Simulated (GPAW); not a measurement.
# Eigenchannels: Bi chain with one atom pushed 0.3 Å aside at constant bond length

The transmission of a Bi chain with one atom pushed 0.3 Å aside at constant bond length is taken apart here into eigenchannels, independent ways through the junction (RPBE in GPAW, DZP basis). They are numbered by size at each energy, so that one number can stand for different waves at different energies. The atoms stand where they were built, without relaxation. Spin–orbit coupling is left out, which changes the bands of Bi strongly. Both spins are treated alike.

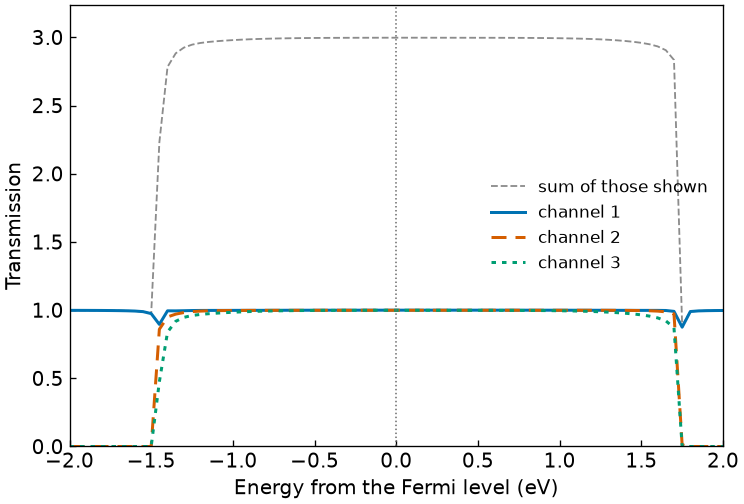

At the Fermi level channel 1, channel 2 and channel 3 pass 1.00, 1.00 and 1.00 of an electron wave for each spin. In this window channel 2 passes more than a tenth only between −1.45 and 1.70 eV. The leads are straight, evenly spaced chains, which a free chain of such atoms needn't be. Between the leads the chain isn't straight: an atom stands 0.3 Å off the axis.

Unless a measurement is named, the values are calculated.

The run (GPAW, transmission, RPBE, LCAO, Bi, 9 atoms, k-mesh 1×1×3, basis dzp, transverse mesh 1×1) took 21 s on 1 thread of Arm Neoverse V2, shared host.
